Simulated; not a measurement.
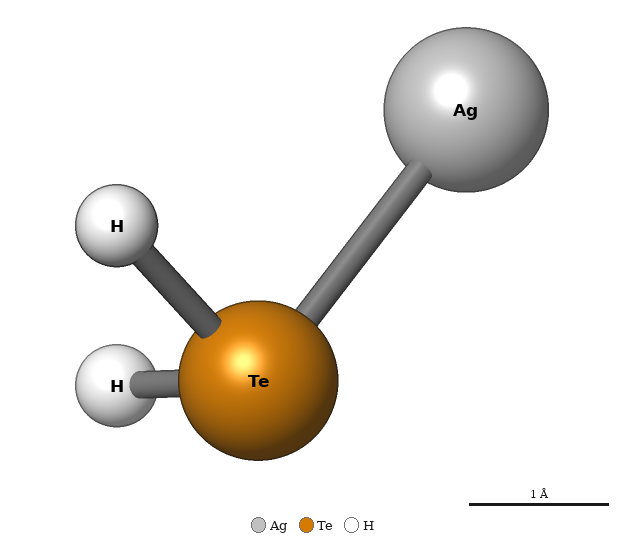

Every bond is drawn as one stick, whatever its order.

The species has charge +1 and is a spin singlet. Computed geometry: PBE-D4/def2-SVP optimisation. No frequency run is at hand to confirm it as a minimum.

Count the atoms of each element.

Answer. AgH₂Te⁺, 4 atoms: 1 silver, 2 hydrogen and 1 tellurium.

How many bonds of each kind are drawn?

Answer. 2 Te–H, 1 Ag–Te. Sticks follow a distance rule.

The run behind this (4 atoms in its input) needed 5.5 s (wall time) on 2 threads (processor not recorded). The program was a development build.
